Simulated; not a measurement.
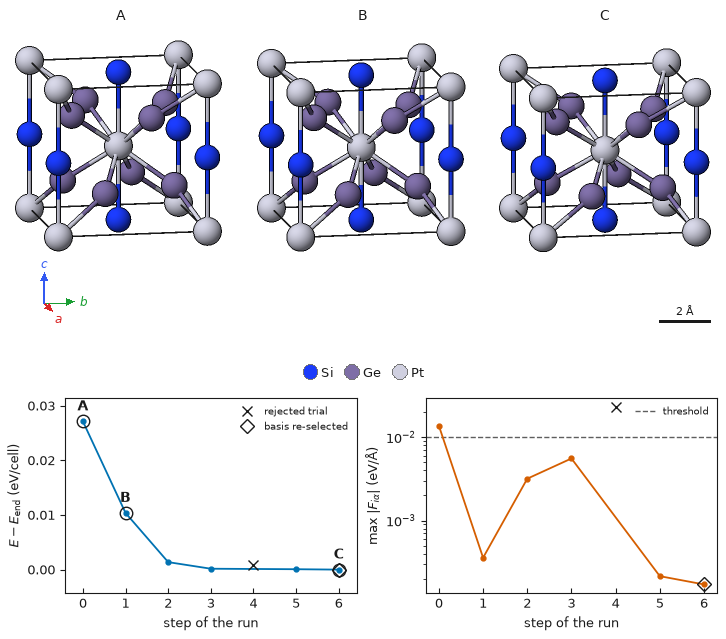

Frames of a relaxation of crystalline SiGe4Pt (a generated structure, set up in I422), marked on the history of the run. The picture is a ball-and-stick view of the conventional cell (2 times the calculation's cell), seen slightly off an axis. Lengths and directions refer to the drawn axes.

Computed with an electronic-structure code, DFT PBE, scalar-relativistic, plane waves, PAW.

The input:
```yaml
crystal:
  lattice:
    - [-3.0125194885, 3.0125194885, 2.9862616421]
    - [3.0125194885, -3.0125194885, 2.9862616421]
    - [3.0125194885, 3.0125194885, -2.9862616421]
  atoms:
    - { symbol: Si, position: [0.5, 0.5, 0.0] }
    - { symbol: Ge, position: [0.9057672518, 0.4057672518, 0.8115345036] }
    - { symbol: Ge, position: [0.5942327482, 0.0942327482, 0.1884654964] }
    - { symbol: Ge, position: [0.0942327482, 0.9057672518, 0.5] }
    - { symbol: Ge, position: [0.4057672518, 0.5942327482, 0.5] }
    - { symbol: Pt, position: [0.0, 0.0, 0.0] }
basis:
  ecutwfc: 420
kpoints:
  mp_grid: { grid: [10, 10, 10] }
hamiltonian:
  xc: pbe
scf:
  occupations: { method: gaussian, width: 0.1 }
output:
  forces: true
  stress: true
  eigenvalues: true
  write_density: true
  write_potential: true
  elf: true
  volumetric_format: npy
relax:
  adjacent_minimum: "off"
  f_tol: 0.01
  max_steps: 80
  cell: { stress_tol: 0.05 }
```

Run as
```bash
dft run input.yaml --threads 1 --pin off --max-ram 2560MiB --backend cpu --events-out ev --progress --plain --runs-dir out
```

### What happens along the run?

Over 4 accepted moves (6 points after the start) the energy falls by 27.1 meV per cell of the calculation. The largest force component goes from 0.014 to 0.00017 eV/Å. The pressure goes from 0.12 to 0.00 GPa. The line search rejected the trial step at point 4 of the run, counted from 0. The SCF was repeated once at an unchanged geometry on a basis and grid sized afresh for the cell, which shifted the energy by 0.1 meV per cell of the calculation at most. The largest moves relative to the cell, 0.024 Å, are those of Ge2, Ge3, Ge4 and Ge5. Ge4 goes along [−1 1 0]. Si and Pt stay in place. The drawn cell changes at constant volume: a = b 6.025 → 6.198 Å (+2.9 %), c 5.973 → 5.646 Å (−5.5 %). Some distances before and after: Si1–Pt6 2.986 → 2.823 Å, Ge2–Ge3 2.654 → 2.682 Å, Ge2–Pt6 2.722 → 2.742 Å. The space group stays I422 (No. 97). Energy changes below include the shifts from bases selected anew. From step 0 to 1: volume −0.2 %, energy −16.8 meV per cell of the calculation. From step 1 to 6: volume +0.3 %, energy −10.4 meV per cell of the calculation.

Timing: the PBE cell relaxation behind this (6 atoms in its input) took 2.9 min of wall time on one thread of Intel Xeon 6975P-C (Granite Rapids), with a peak memory of 0.67 GiB. The host was shared with other jobs. The program was a development build.
